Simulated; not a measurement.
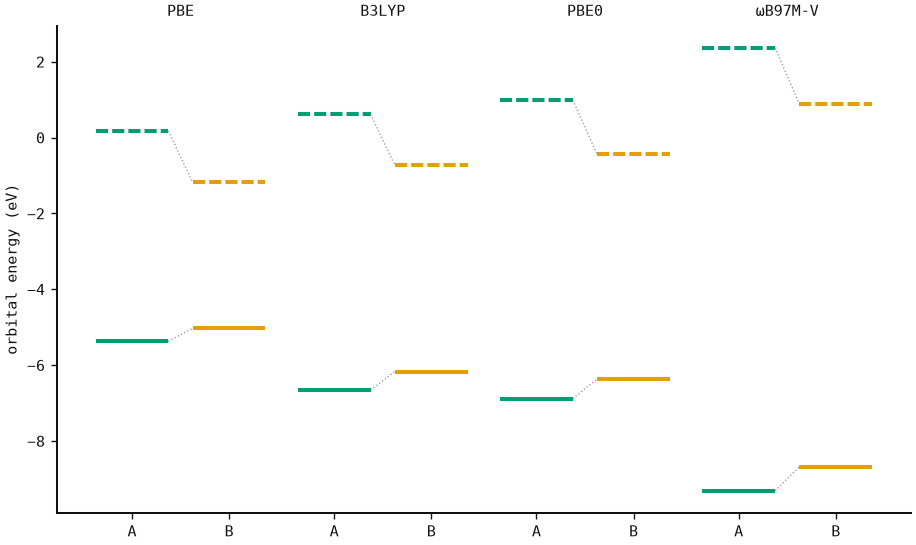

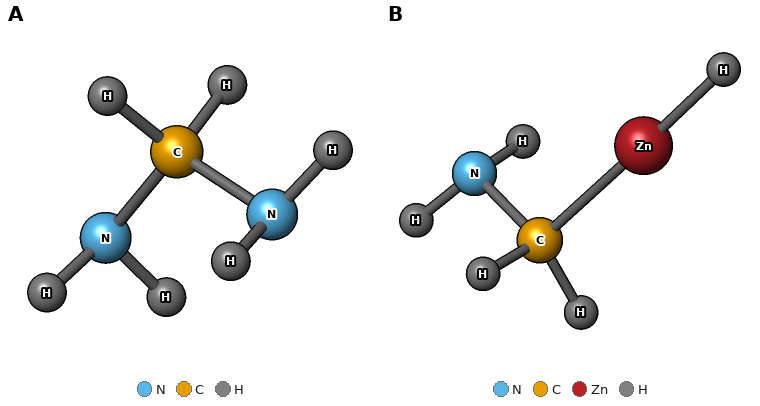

One change: A, CH₆N₂ (SMILES NCN), becomes B, CH₅NZn (SMILES N[CH2][ZnH]). NH₂ on C is replaced by ZnH. HOMO (solid) and LUMO (dashed) computed in def2-TZVPP at PBE0-D4/def2-TZVP geometries, both minima by their frequencies, gas phase. Empty levels above zero depend strongly on the basis.

Question: What does the change do to HOMO and LUMO?

Answer: PBE: the HOMO rises by 0.35 eV, the LUMO falls by 1.36 eV, and the separation goes from 5.55 to 3.84 eV. B3LYP: the HOMO rises by 0.49 eV, the LUMO falls by 1.34 eV, and the separation goes from 7.27 to 5.44 eV. PBE0: the HOMO rises by 0.52 eV, the LUMO falls by 1.43 eV, and the separation goes from 7.88 to 5.93 eV. ωB97M-V: the HOMO rises by 0.63 eV, the LUMO falls by 1.48 eV, and the separation goes from 11.69 to 9.57 eV.

Question: Do the functionals agree on the effect?

Answer: They agree on the direction for both levels; the HOMO shift lies between 0.35 and 0.63 eV and the LUMO shift between −1.48 and −1.34 eV, while the separations themselves differ by up to 6.1 eV between functionals.
